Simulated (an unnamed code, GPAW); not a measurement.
# Geometry or basis: what sets the conductance of a Li chain with a Na atom bridging one bond, part 4 of 4

How well does a Li chain with a Na atom bridging one bond conduct once its atoms have relaxed, and how much do cheaper levels lose?

GPAW 26.7.0 and the unnamed code; unnamed-code plane waves; relaxation of the junction with the lead ends held (the session's first sound run).

So far, transmission at the Fermi level (one spin): step 3 (plane-wave reference (PBE)) 0.987; step 5 (GPAW, szp: basis = "szp(dzp)", PBE, GPAW) 0.993; step 6 (minimal basis, PBE, GPAW) 0.980; step 7 (LDA in the dzp basis: xc = "LDA") 0.997; step 8 (the structure as built: geometry = "as built", PBE, GPAW) 0.950. Also open channels of the lead at the Fermi level (one spin): 1 in steps 3, 4 and 8.

## Step 11: Functional revPBE: xc = "revPBE"

The functional moves levels against the Fermi level.

This step: GPAW LCAO, PAW setups; Landauer transmission from Green's functions with principal layers (ASE), zero bias (GPAW 26.7.0).

The input, run.py:

```python
import json
import numpy as np
from ase import Atoms
from ase.transport.calculators import TransportCalculator
from gpaw import GPAW, FermiDirac
from gpaw.lcao.tools import get_lcao_hamiltonian
from scipy.linalg import eigh

# The junction with lead layers at both ends, along the third cell vector
device = Atoms(
    ['Li', 'Li', 'Li', 'Li', 'Li', 'Li', 'Na', 'Li', 'Li', 'Li', 'Li', 'Li', 'Li'],
    positions=[
        [4.50000, 4.50000, 1.47500],
        [4.50000, 4.50000, 4.42500],
        [4.50000, 4.50000, 7.37500],
        [4.50000, 4.50000, 10.32500],
        [5.78972, 4.41725, 13.25785],
        [3.91146, 4.57297, 15.59314],
        [6.26362, 4.36602, 17.65103],
        [3.87335, 4.56231, 19.68193],
        [5.56488, 4.42141, 22.20039],
        [4.50000, 4.50000, 25.27500],
        [4.50000, 4.50000, 28.22500],
        [4.50000, 4.50000, 31.17500],
        [4.50000, 4.50000, 34.12500]],
    cell=[[9.0, 0.0, 0.0], [0.0, 9.0, 0.0], [0.0, 0.0, 35.6]],
    pbc=True)

# One principal layer of the lead: the first 3 atoms of the device
lead = Atoms(
    ['Li', 'Li', 'Li'],
    positions=[
        [4.50000, 4.50000, 1.47500],
        [4.50000, 4.50000, 4.42500],
        [4.50000, 4.50000, 7.37500]],
    cell=[[9.0, 0.0, 0.0], [0.0, 9.0, 0.0], [0.0, 0.0, 8.85]],
    pbc=True)

settings = dict(mode='lcao', basis='dzp', xc='revPBE', h=0.2,
                occupations=FermiDirac(0.1), maxiter=250,
                mixer=dict(beta=0.1, nmaxold=8, weight=100.0),
                convergence=dict(density=0.0001))
energies = np.arange(-2, 2 + 1e-9, 0.025)
eta = 0.0001
n1, n2 = 1, 1
# k and -k transmit alike, so half of the mesh across the current serves
mesh = [(i, j) for i in range(n1) for j in range(n2) if (i, j) <= (-i % n1, -j % n2)]
weights = np.array([1 if (i, j) == (-i % n1, -j % n2) else 2 for i, j in mesh]) / (n1 * n2)

# [... helper functions left out ...]
fermi_lead = ground_state(lead, (1, 1, 13), 'lead.txt')
fermi_device = ground_state(device, (1, 1, 2), 'device.txt')
# [... loop over the mesh left out, but for ...]
        # Shift the lead onto the potential of the device's first layer
        shift = ((H[:, 0, 0] - H0[:, 0, 0]) / S0[0, 0]).real.mean()
# [...]
kT = 8.617333e-5 * 300
bias = [0.1, 0.2, 0.5, 1.0, 1.5, 2.0]
# [... integrals and printing left out ...]
```

On the command line:

```
> OMP_NUM_THREADS=1 OPENBLAS_NUM_THREADS=1 python run.py
```

The program printed:

```text
basis functions: device 77, principal layer 15
Fermi level: lead -2.6982 eV, device -2.3962 eV; lead shifted by -0.0038 eV
largest coupling past the next layer 1.32e-08 eV, largest misfit of the first layer 0.018 eV
  E-E_F (eV)   T (one spin)  channels
    -2.000    3.3562e-16    0.0000
    -1.975    3.3284e-16    0.0000
    -1.950    3.3003e-16    0.0000
    -1.925    3.2719e-16    0.0000
    -1.900    3.2431e-16    0.0000
    -1.875    3.2139e-16    0.0000
    -1.850    3.1845e-16    0.0000
    -1.825    3.1546e-16    0.0000
    -1.800    3.1244e-16    0.0000
    -1.775    3.0939e-16    0.0000
    -1.750    3.0629e-16    0.0000
    -1.725    3.0316e-16    0.0000
    -1.700    2.9998e-16    0.0000
    -1.675    2.9676e-16    0.0000
    -1.650    2.9350e-16    0.0000
    -1.625    2.9019e-16    0.0000
[...]
1.825    8.3000e-01    1.0000
     1.850    8.0889e-01    1.0000
     1.875    7.8688e-01    1.0000
     1.900    7.6442e-01    1.0000
     1.925    7.4170e-01    1.0000
     1.950    7.1883e-01    1.0000
     1.975    6.9580e-01    1.0000
     2.000    6.7257e-01    1.0000
conductance at 300 K: 0.9932 G0 a cell; thermopower -0.3375 uV/K
current from the zero-bias T(E) at 0.1 V: 7.6944 uA
current from the zero-bias T(E) at 0.2 V: 15.383 uA
current from the zero-bias T(E) at 0.5 V: 38.357 uA
current from the zero-bias T(E) at 1.0 V: 75.986 uA
current from the zero-bias T(E) at 1.5 V: 110.11 uA
current from the zero-bias T(E) at 2.0 V: 128.57 uA
```

This step gave:

| Item | Value |
| --- | --- |
| conductance | 0.9932 G₀ |
| largest coupling past the next principal layer | 1.32e-8 eV |
| largest misfit of the first principal layer | 0.01802 eV |
| shift that aligns the lead | -0.003825 eV |
| transmission at the Fermi level (one spin) | 0.9935 |

One spin. The transmission, zone mean by energy, zero at the Fermi level:

| energy (eV) | transmission, zone mean |
| --- | --- |
| -2.000 | 0 |
| -1.800 | 0 |
| -1.600 | 0 |
| -1.400 | 0 |
| -1.200 | 0 |
| -1.000 | 0 |
| -0.800 | 5.8e-8 |
| -0.600 | 0.878 |
| -0.400 | 0.941 |
| -0.200 | 0.978 |
| 0.000 | 0.994 |
| 0.200 | 0.998 |
| 0.400 | 0.997 |
| 0.600 | 0.998 |
| 0.675 | 0.998 |
| 0.800 | 0.893 |
| 0.875 | 0.958 |
| 1.000 | 0.932 |
| 1.200 | 0.826 |
| 1.400 | 0.569 |
| 1.600 | 0.0739 |
| 1.650 | 0.339 |
| 1.750 | 0.866 |
| 1.800 | 0.849 |
| 2.000 | 0.673 |

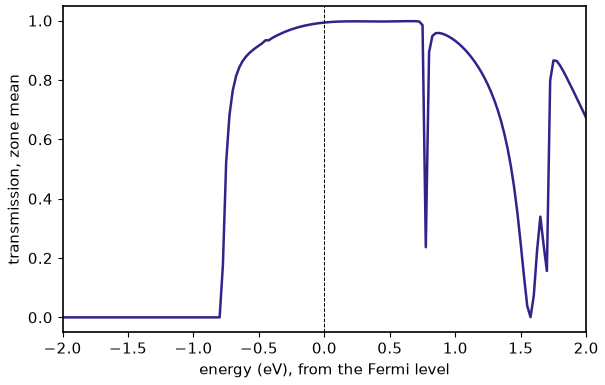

Transmission, zone mean, plotted against energy.

Crossings of the lead's bands, unfolded to its shortest repeat. Table of open channels, zone mean by energy, zero at the Fermi level:

| energy (eV) | open channels, zone mean |
| --- | --- |
| -1.000 | 0 |
| -0.500 | 1 |
| 0.000 | 1 |
| 0.500 | 1 |
| 1.000 | 1 |
| 1.500 | 1 |
| 2.000 | 1 |

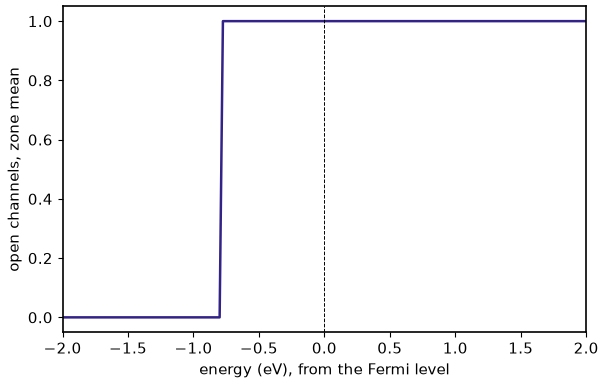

Open channels, zone mean, plotted against energy.

Not self-consistent under bias; the bias window is split evenly. The current through one cell, from the zero-bias transmission by bias:

| bias (V) | current through one cell, from the zero-bias transmission (μA) |
| --- | --- |
| 0.100 | 7.69 |
| 0.200 | 15.4 |
| 0.500 | 38.4 |
| 1.000 | 76.0 |
| 1.500 | 110 |
| 2.000 | 129 |

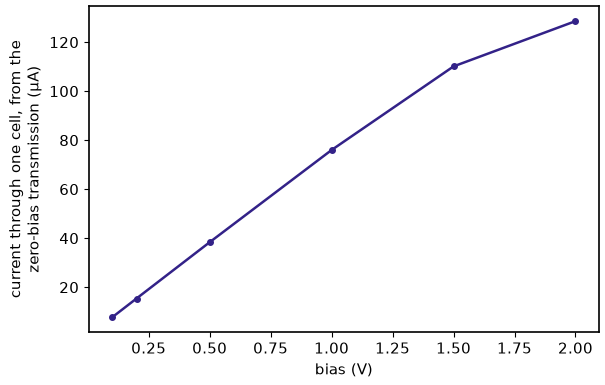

Current through one cell, from the zero-bias transmission, plotted against bias.

Table of transmission of the three most open eigenchannels by energy, zero at the Fermi level:

| energy (eV) | channel 1 | channel 2 = channel 3 |
| --- | --- | --- |
| -1.0000 | 0 | 0 |
| -0.7500 | 0.524 | 0 |
| -0.5000 | 0.916 | 0 |
| -0.2500 | 0.971 | 0 |
| 0.0000 | 0.994 | 0 |
| 0.2500 | 0.998 | 0 |
| 0.5000 | 0.997 | 0 |
| 0.7500 | 0.985 | 0 |
| 1.0000 | 0.932 | 0 |
| 1.2500 | 0.783 | 0 |
| 1.5000 | 0.248 | 0 |
| 1.7500 | 0.866 | 0 |
| 2.0000 | 0.673 | 0 |

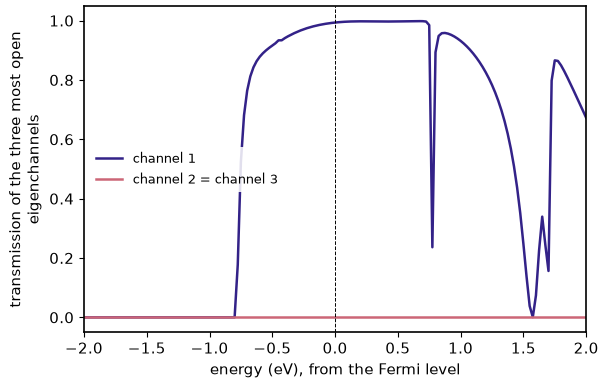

Transmission of the three most open eigenchannels against energy.

The conductance equals that of the dzp run to 0.2 %.

## Step 12: Results

```yaml
conductance: 0.995 G₀
transmission_at_the_fermi_level_mean_of_the_spins: 0.995
thermopower: about 0 (under 1.5 μV/K)
open_channels_of_the_lead_there: 1
```

**Reading.** In the dzp basis the junction conducts 0.995 G₀ at 300 K, with T = 0.995 a spin at the Fermi level; the sz basis reaches that conductance within 10 %. Relaxation moved atoms by up to 1.3 Å and took the conductance from 0.949 to 0.995 G₀, as a ratio a larger change than the step from dzp to the minimal basis. Plane waves (PBE) give T = 0.987 there. The junction passes nearly all that the lead offers at the Fermi level. At the Fermi level one eigenchannel carries the current (0.99). Measured against the first run (pw-pbe), the nearest curve is that of asbuilt (r.m.s. 0.23) and the farthest that of sz (0.41). Wall time: 68 s (pw-pbe), on a shared host; the plane-wave run used 4 threads. The leads kept an estimated spacing and the cell its length, so the junction may be under some tension or compression. The run had no spin polarisation, so a magnetic state, which chains and small molecules with open shells often have, wasn't tested. An evenly spaced straight chain is an idealisation: free chains tend to dimerise, zigzag or, where a band edge lies near the Fermi level, turn magnetic. The currents use the zero-bias T(E) throughout, which holds only while the bias is small against the distance to the nearest feature.

[Logs are printed without paths, hosts, clocks, repeated set-up lines and the standing remarks that a program may print on its own settings, such as how far it seeks lower states.]

[Hosts, paths, dates, database ids (printed as entryN), source tags and the programs' standing remarks are cut or masked in the printed files.]
